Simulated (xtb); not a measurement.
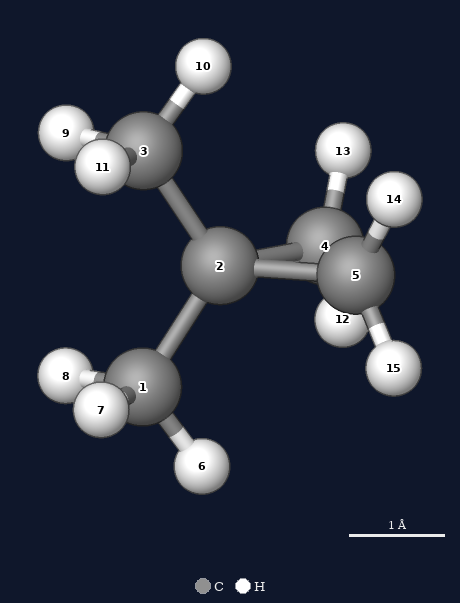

The structure as given in the input (ball-and-stick view, seen at a tilt; atoms are numbered from 1 in the order of the input).

## Frequency calculation of C5H10 (part 1 of 2)

- system: C5H10 (1,1-dimethylcyclopropane), SMILES CC1(C)CC1
- method: GFN1-xTB (xtb 6.7.1 later snapshot)

The geometry was optimised with GFN1-xTB.

Log:
```
* xtb version 6.7.1
   ID    Z sym.   atoms
    1    6 C      1-5
    2    1 H      6-15

           -------------------------------------------------
          |                Calculation Setup                |
           -------------------------------------------------

          program call               : xtb geom.xyz -u 0 --gfn 1 --hess -I xtb.inp
          coordinate file            : geom.xyz
          omp threads                :                     1

           -------------------------------------------------
          |                 G F N 1 - x T B                 |
           -------------------------------------------------

      * Hamiltonian:
        H0-scaling (s, p, d)           1.850000    2.250000    2.000000
        zeta-weighting                 0.000000
      * Dispersion:
        s8                             2.400000
        a1                             0.630000
        a2                             5.000000
        s9                             0.000000
      * Repulsion:
        kExp                           1.500000
        rExp                           1.000000
      * Coulomb:
        alpha                          2.000000
        third order                    atomic
        anisotropic                    false
      * Halogen bond correction:
        rad-scale                      1.300000
        damping                        0.440000

          ...................................................
          :                      SETUP                      :
          :.................................................:
          :  # basis functions                  40          :
          :  # atomic orbitals                  40          :
          :  # shells                           30          :
          :  # electrons                        30          :
          :  # halogen bonds                     0          :
          :  max. iterations                   250          :
          :  Hamiltonian                  GFN1-xTB          :
          :  restarted?                      false          :
          :  GBSA solvation                  false          :
          :  PC potential                    false          :
          :  electronic temp.          300.0000000     K    :
          :  accuracy                    1.0000000          :
          :  -> integral cutoff          0.2500000E+02      :
          :  -> integral neglect         0.1000000E-07      :
          :  -> SCF convergence          0.1000000E-05 Eh   :
          :  -> wf. convergence          0.2000000E-04 e    :
          :  Broyden damping             0.4000000          :
          :  net charge                          0          :
          :  unpaired electrons                  0          :
          ...................................................

 iter      E             dE          RMSdq      gap      omega  full diag
   1    -16.1662593 -0.161663E+02  0.826E+00    7.48       0.0  T
   2    -16.1899387 -0.236793E-01  0.499E+00    8.19       1.0  T
   3    -16.1905542 -0.615498E-03  0.522E-01    8.40       1.0  T
   4    -16.1913221 -0.767913E-03  0.136E-01    8.34       1.0  T
   5    -16.1913973 -0.752393E-04  0.439E-03    8.31       5.9  T
   6    -16.1913974 -0.134582E-06  0.294E-04    8.31      87.8  T
   7    -16.1913974 -0.370516E-09  0.559E-05    8.31     462.3  T
   8    -16.1913974 -0.219416E-10  0.132E-05    8.31    1950.3  T

   *** convergence criteria satisfied after 8 iterations ***

         #    Occupation            Energy/Eh            Energy/eV
      -------------------------------------------------------------
         1        2.0000           -0.6696357             -18.2217
       ...           ...                  ...                  ...
         9        2.0000           -0.5110074             -13.9052
        10        2.0000           -0.5108380             -13.9006
        11        2.0000           -0.5035761             -13.7030
        12        2.0000           -0.4858825             -13.2215
        13        2.0000           -0.4763841             -12.9631
        14        2.0000           -0.4468249             -12.1587
        15        2.0000           -0.4321236             -11.7587 (HOMO)
        16                         -0.1268071              -3.4506 (LUMO)
        17                         -0.1252865              -3.4092
        18                         -0.1093860              -2.9765
        19                         -0.1018869              -2.7725
        20                         -0.0835740              -2.2742
       ...                                ...                  ...
        40                          0.4676762              12.7261
      -------------------------------------------------------------
                  HL-Gap            0.3053165 Eh            8.3081 eV
             Fermi-level           -0.2794653 Eh           -7.6046 eV

 SCC (total)                   0 d,  0 h,  0 min,  0.010 sec
 SCC setup                      ...        0 min,  0.000 sec (  1.240%)
 Dispersion                     ...        0 min,  0.000 sec (  0.443%)
 classical contributions        ...        0 min,  0.000 sec (  0.138%)
 integral evaluation            ...        0 min,  0.002 sec ( 22.900%)
 iterations                     ...        0 min,  0.003 sec ( 26.483%)
 molecular gradient             ...        0 min,  0.004 sec ( 47.043%)
 printout                       ...        0 min,  0.000 sec (  1.585%)

         :::::::::::::::::::::::::::::::::::::::::::::::::::::
         ::                     SUMMARY                     ::
         :::::::::::::::::::::::::::::::::::::::::::::::::::::
         :: total energy             -15.955554206183 Eh    ::
         :: gradient norm              0.000053904475 Eh/a0 ::
         :: HOMO-LUMO gap              8.308084449677 eV    ::
         ::.................................................::
         :: SCC energy               -16.191397438331 Eh    ::
         :: -> electrostatic           0.000351261279 Eh    ::
         :: repulsion energy           0.240795617222 Eh    ::
         :: dispersion energy         -0.004952385074 Eh    ::
         :: halogen bond corr.         0.000000000000 Eh    ::
         :: add. restraining           0.000000000000 Eh    ::
         :: total charge               0.000000000000 e     ::
         :::::::::::::::::::::::::::::::::::::::::::::::::::::

           -------------------------------------------------
          |                Numerical Hessian                |
           -------------------------------------------------
step length          :   0.00500
SCC accuracy         :   0.30000
Hessian scale factor :   1.00000
frozen atoms in %    :   0.00000    0
RMS gradient         :   0.00005
estimated CPU  time      0.01 min

writing file <hessian>, containing the non-mass-weighted Hessian matrix in atomic units (Eₕ/Bohr²).

 projected vibrational frequencies (cm⁻¹)
eigval :       -0.00    -0.00    -0.00     0.00     0.00     0.00
eigval :      147.24   169.64   310.93   341.56   359.56   381.66
eigval :      736.06   785.36   895.39   917.96   928.67   968.44
eigval :      973.83  1032.52  1033.94  1049.12  1128.09  1141.88
eigval :     1144.28  1292.71  1365.67  1394.29  1398.69  1421.24
eigval :     1470.52  1470.61  1476.52  1477.01  1501.14  3024.67
eigval :     3025.71  3061.90  3062.01  3075.10  3076.99  3087.24
eigval :     3088.84  3126.10  3139.48
           -------------------------------------------------
          |                Property Printout                |
           -------------------------------------------------

    * Orbital Energies and Occupations

         #    Occupation            Energy/Eh            Energy/eV
      -------------------------------------------------------------
         1        2.0000           -0.6696358             -18.2217
       ...           ...                  ...                  ...
         3        2.0000           -0.6322912             -17.2055
         4        2.0000           -0.6038112             -16.4305
         5        2.0000           -0.5804079             -15.7937
         6        2.0000           -0.5599092             -15.2359
         7        2.0000           -0.5415492             -14.7363
         8        2.0000           -0.5369421             -14.6109
         9        2.0000           -0.5110075             -13.9052
        10        2.0000           -0.5108380             -13.9006
        11        2.0000           -0.5035762             -13.7030
        12        2.0000           -0.4858826             -13.2215
        13        2.0000           -0.4763842             -12.9631
        14        2.0000           -0.4468249             -12.1587
        15        2.0000           -0.4321236             -11.7587 (HOMO)
        16                         -0.1268071              -3.4506 (LUMO)
        17                         -0.1252866              -3.4092
        18                         -0.1093860              -2.9765
        19                         -0.1018870              -2.7725
        20                         -0.0835741              -2.2742
        21                         -0.0759859              -2.0677
        22                         -0.0724401              -1.9712
        23                         -0.0591296              -1.6090
        24                         -0.0521651              -1.4195
        25                         -0.0335674              -0.9134
        26                         -0.0332887              -0.9058
       ...                                ...                  ...
        40                          0.4676761              12.7261
      -------------------------------------------------------------
                  HL-Gap            0.3053165 Eh            8.3081 eV
             Fermi-level           -0.2794654 Eh           -7.6046 eV

  Mulliken/CM5 charges         n(s)   n(p)   n(d)
     1     -0.09232 -0.23858   1.010  3.083  0.000
     2      0.02664 -0.00524   1.052  2.921  0.000
     3     -0.09232 -0.23858   1.010  3.083  0.000
     4     -0.07140 -0.17685   1.004  3.067  0.000
     5     -0.07141 -0.17685   1.004  3.067  0.000
     6      0.03232  0.08529   0.968  0.000  0.000
     7      0.03026  0.08248   0.970  0.000  0.000
     8      0.03025  0.08247   0.970  0.000  0.000
     9      0.03026  0.08248   0.970  0.000  0.000
    10      0.03232  0.08529   0.968  0.000  0.000
    11      0.03025  0.08246   0.970  0.000  0.000
    12      0.02878  0.08391   0.971  0.000  0.000
    13      0.02878  0.08391   0.971  0.000  0.000
    14      0.02878  0.08391   0.971  0.000  0.000
    15      0.02878  0.08391   0.971  0.000  0.000

Wiberg/Mayer (AO) data.
largest (>0.10) Wiberg bond orders for each atom

 ---------------------------------------------------------------------------
     #   Z sym  total        # sym  WBO       # sym  WBO       # sym  WBO
 ---------------------------------------------------------------------------
     1   6      3.997 --     2      1.006     6      0.985     7      0.984
                             8      0.984
     2   6      3.949 --     1      1.006     3      1.006     4      0.968
                             5      0.968
     3   6      3.997 --     2      1.006    10      0.985     9      0.984
                            11      0.984
     4   6      3.950 --    12      0.981    13      0.981     5      0.978
                             2      0.968
     5   6      3.950 --    14      0.981    15      0.981     4      0.978
                             2      0.968
     6   1      1.004 --     1      0.985
     7   1      1.005 --     1      0.984
     8   1      1.005 --     1      0.984
     9   1      1.005 --     3      0.984
    10   1      1.004 --     3      0.985
    11   1      1.005 --     3      0.984
    12   1      1.005 --     4      0.981
    13   1      1.005 --     4      0.981
    14   1      1.005 --     5      0.981
Molecule has the following symmetry elements: (C2) 2*(sigma)
It seems to be the C2v point group
    15   1      1.005 --     5      0.981
```

The xtb run behind this (15 atoms in its input) took 0.76 s of wall time on one thread of Arm Neoverse V1. Command: `xtb geom.xyz -u 0 --gfn 1 --hess -I xtb.inp > geom.out`. The host was shared with other jobs, which can slow a run.
